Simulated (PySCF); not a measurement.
## Electronic structure of C₃H₆B₂Cl₂O (SMILES ClB(Cl)B1CCOC1) in real space

The calculation's input:

```
{"job": {"kind": "uv", "xc": "B3LYP", "basis": "def2-SVPD", "nstates": 8, "ntriplets": 3}, "charge": 0, "multiplicity": 1}
Cl     3.082179     0.146965     1.707746
B      2.301559    -0.024646     0.171929
Cl     3.348615    -0.287742    -1.180922
B      0.662729     0.057533    -0.004072
C     -0.401993    -1.111694    -0.030834
C     -1.751839    -0.371042     0.026313
O     -1.552361     0.905466    -0.537706
C     -0.238662     1.348037    -0.211068
H     -0.324282    -1.870351     0.745606
H     -0.307298    -1.635004    -0.986822
H     -2.072892    -0.271406     1.075281
H     -2.547380    -0.857041    -0.540784
H     -0.266002     1.920814     0.733253
H      0.066950     2.049638    -0.990086
```

Launched as:

```sh
OMP_NUM_THREADS=1 python probes_run.py task.json out
```

Geometry: GFN2-xTB.

Level of theory: B3LYP/def2-SVPD, SCF density, gas phase (PySCF).

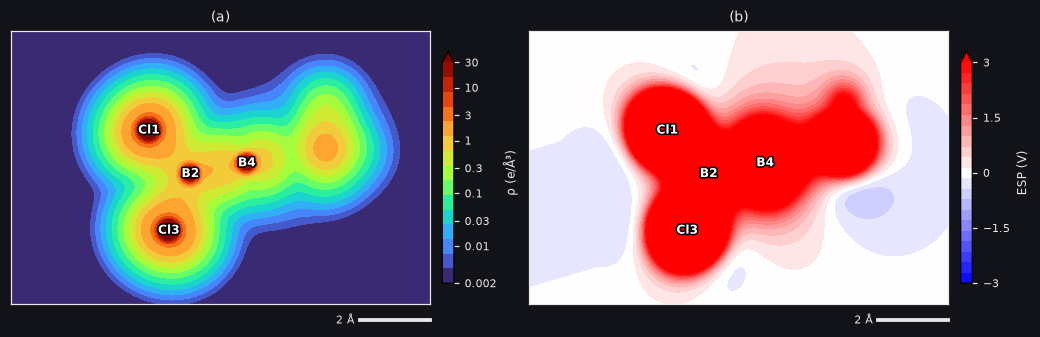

Figure 1. (a) total electron density; (b) electrostatic potential on the plane of atoms Cl3, B2 and B4.

**What do the fields say about this system?**

- The plane passes through Cl and B nuclei.
- B–B (1.65 Å): ρ at the midpoint is about 1.2 e/Å³.
- B–Cl (1.73 Å): ρ is about 1.4 e/Å³ halfway.
- In this plane, outside the dense part of the molecule, the potential is most negative (−0.6 V) near O7, which lies off the plane.

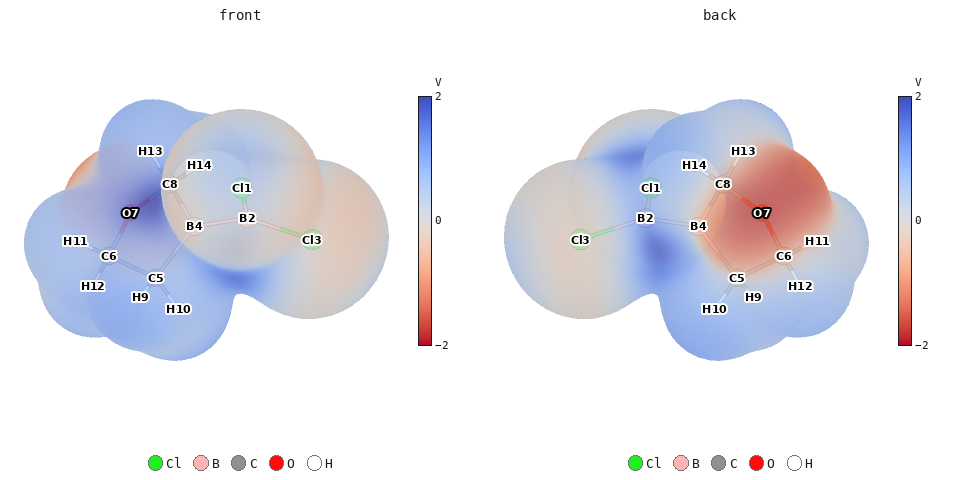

Figure 2. The electrostatic potential painted on the density surface at 0.002 e/bohr³, seen from the front and from behind; the colour scale runs from red (negative) to blue (positive).

**Where is the surface potential most negative and most positive?**

The most negative region (about −1.5 V) lies over O7, the most positive (about +1.7 V) over B4. Cl1 shows a σ-hole: about +0.4 V at the tip opposite its bond, against about −0.1 V on its flanks. Cl3 shows a σ-hole: about +0.4 V at the tip opposite its bond, against about −0.1 V on its flanks. O7 is a likely acceptor of a hydrogen bond.

**How polar is the molecule by this calculation?**

Its dipole moment is 1.07 D.

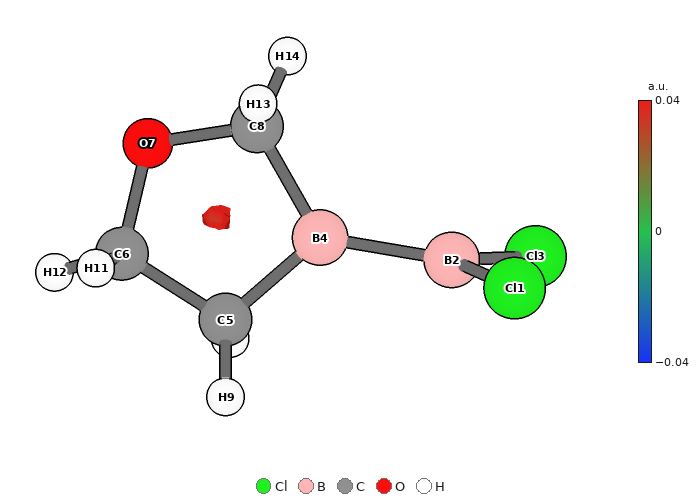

Figure 3. Non-covalent interaction (NCI) plot: the surface where the reduced density gradient is 0.4, for densities under 0.05 a.u., coloured by sign(λ₂)ρ; seen at a tilt.

**What holds or crowds the atoms apart from the covalent bonds?**

Inside the ring or cage of B4, C5, C6, O7 and C8: steric crowding (red).

Cost: the TDDFT B3LYP/def2-SVPD run behind this (14 atoms in its input) needed 83 s on one thread of Arm Neoverse N1, with a peak memory of 0.85 GiB. The host was shared with other jobs, which can slow a run.
